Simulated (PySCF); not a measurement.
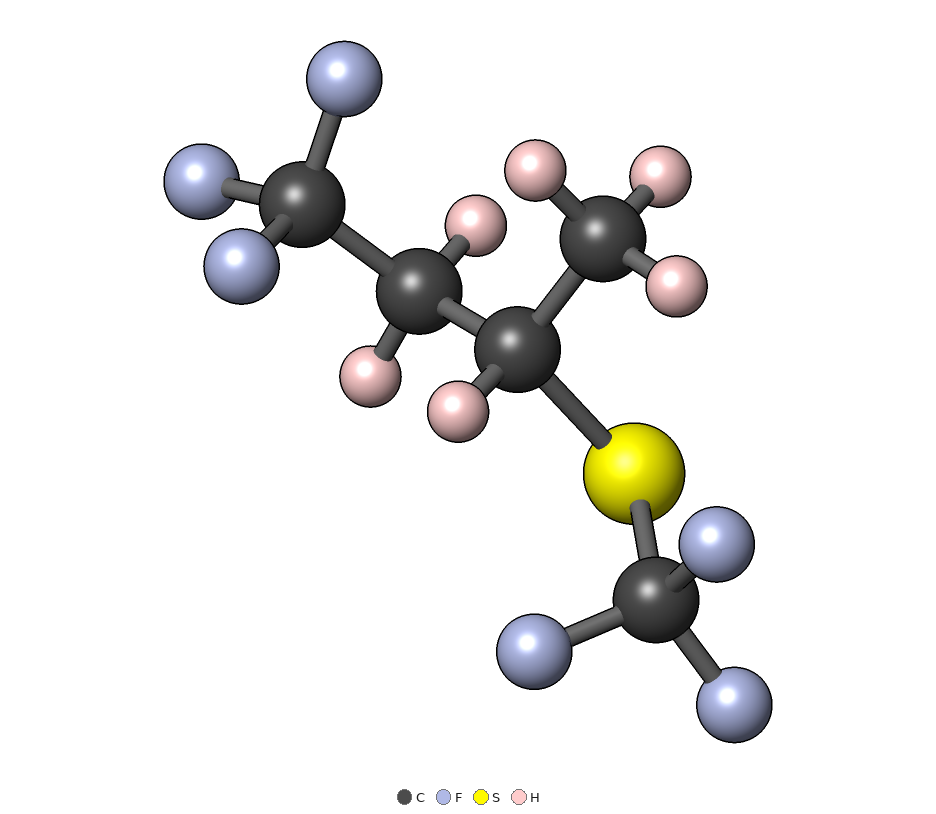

The picture comes from a calculation with PySCF.

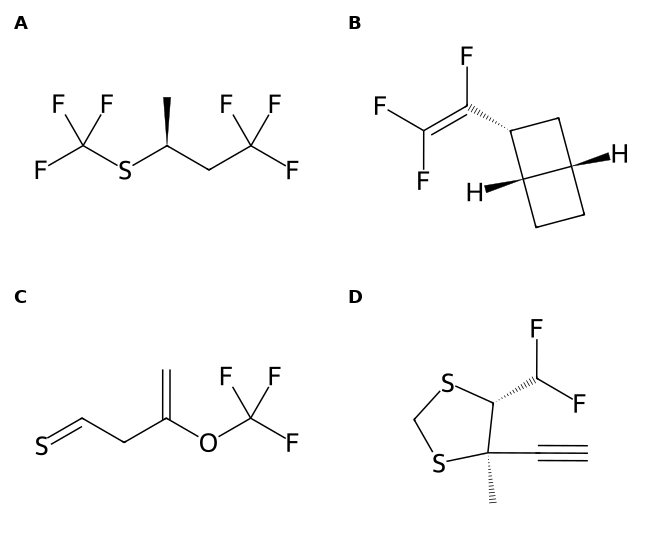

The first picture shows one of the molecules drawn in the second. Which?

A, `C[C@@H](CC(F)(F)F)SC(F)(F)F`.

Cost: 4 timed runs behind this (inputs of 15 to 20 atoms) took 36 to 60 s of wall time each, on one thread (processor not recorded).
